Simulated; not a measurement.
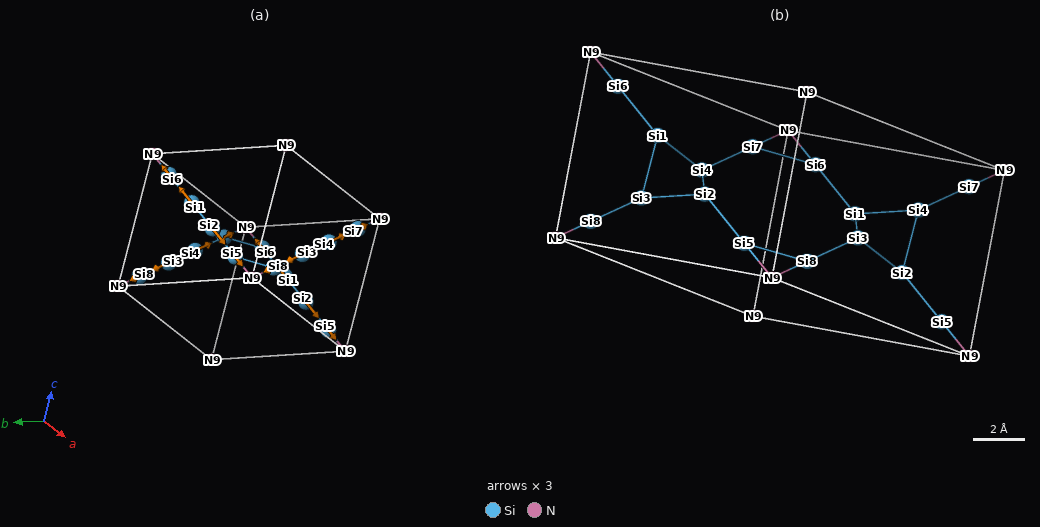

The structure of solid Si₈N (a generated structure, set up in I4/mmm) (coarse preliminary run) before (left) and after (right) a relaxation, at one scale. The orange arrows give the displacements (the part carried along by the change of the cell is left out), magnified 3 times.

The picture is a ball-and-stick view of the cell of the calculation, seen from a free direction.

Computed with an electronic-structure code, DFT PBE, scalar-relativistic, plane waves, PAW.

The input:
```yaml
crystal:
  lattice:
    - [-3.31623686, 3.31623686, 2.75054795]
    - [3.31623686, -3.31623686, 2.75054795]
    - [3.31623686, 3.31623686, -2.75054795]
  atoms:
    - { symbol: Si, position: [0.0, 0.60456759, 0.60456759] }
    - { symbol: Si, position: [0.0, 0.39543241, 0.39543241] }
    - { symbol: Si, position: [0.39543241, 0.0, 0.39543241] }
    - { symbol: Si, position: [0.60456759, 0.0, 0.60456759] }
    - { symbol: Si, position: [0.0, 0.16798974, 0.16798974] }
    - { symbol: Si, position: [0.0, 0.83201026, 0.83201026] }
    - { symbol: Si, position: [0.83201026, 0.0, 0.83201026] }
    - { symbol: Si, position: [0.16798974, 0.0, 0.16798974] }
    - { symbol: "N", position: [0.0, 0.0, 0.0] }
basis:
  ecutwfc: 420
kpoints:
  mp_grid: { grid: [4, 4, 4] }
hamiltonian:
  xc: pbe
scf:
  occupations: { method: gaussian, width: 0.1 }
  lower_state_search: "off"
output:
  forces: true
  stress: true
  eigenvalues: true
relax:
  adjacent_minimum: "off"
  f_tol: 0.04
  max_steps: 70
  cell: { stress_tol: 0.4 }
```

Run as
```bash
dft run input.yaml --threads 1 --pin off --max-ram 2560MiB --backend cpu --events-out ev --progress --plain --runs-dir out
```

> What changed between the two?

The largest moves relative to the cell, 0.31 Å, are those of Si1, Si2, Si3 and Si4. Si3 goes along [−1 0 −1]. N stays in place. The volume changes by +55.5 %, with a = b = c 5.437 → 8.637 Å (+58.9 %), α 104.8° → 91.3°, β 104.8° → 91.3°, γ 119.2° → 162.8°. Among the contacts that change: Si1–Si1 5.501 → 2.580 Å, Si1–Si5 2.896 → 5.772 Å, Si1–Si7 2.850 → 4.832 Å, Si1–Si2 1.387 → 3.139 Å. Near contacts open: Si1–Si2 (1.39 → 3.14 Å), Si3–Si4 (1.39 → 3.14 Å), Si5–Si6 (2.23 → 3.67 Å), Si7–Si8 (2.23 → 3.67 Å). The space group stays I4/mmm (No. 139). The energy falls by 18288 meV per atom in 26 accepted moves (29 points after the start). The largest force component goes from 77 to 0.028 eV/Å. Pressure: 418.60 GPa at the start and 0.18 GPa at the end. The line search rejected the trial step at point 19 of the run, counted from 0. At 2 points the geometry stayed and the basis and grid were re-selected for the new cell (energy shift of 457 meV per atom at most each time). The run took 2.3 min on 1 thread of Arm Neoverse V1 (shared host), peak memory 0.52 GiB.
